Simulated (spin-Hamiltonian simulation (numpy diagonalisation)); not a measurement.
# Energy levels of Cr³⁺ in a magnetic field

Levels of a spin Hamiltonian for Cr³⁺ with the field along x. Spin S = 3/2; g = 1.9738; D = 10100 MHz; E = 1580 MHz.

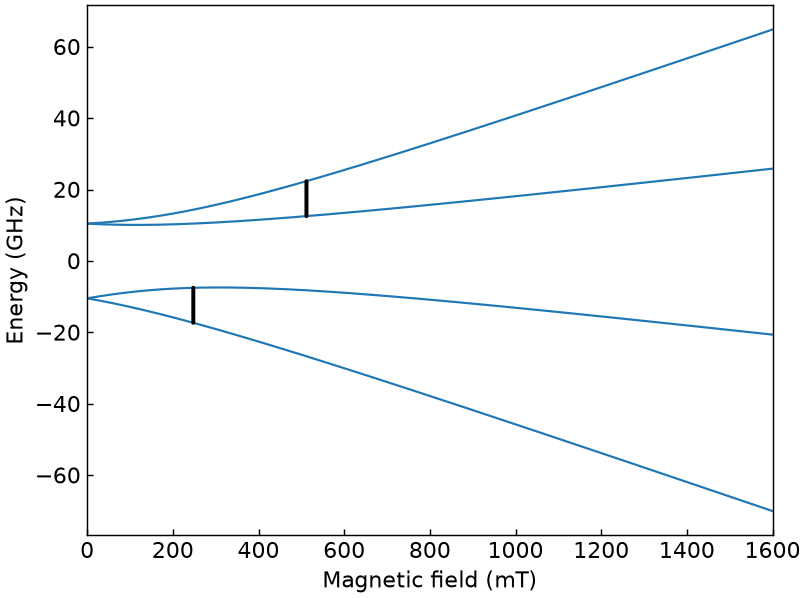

The diagram has 4 levels: 2S + 1 = 4 for the electron spin; the nucleus is left out. At zero field they fall into two groups, 20900 MHz apart. The splitting is the zero-field splitting of the electron spin. Short strokes mark the allowed transitions at 9.8 GHz: 247.8 mT and 511.9 mT. Levels 2 and 3, counted from below, come closest at 228 mT, where 18000 MHz still part them.

Values given without a source come from calculations.
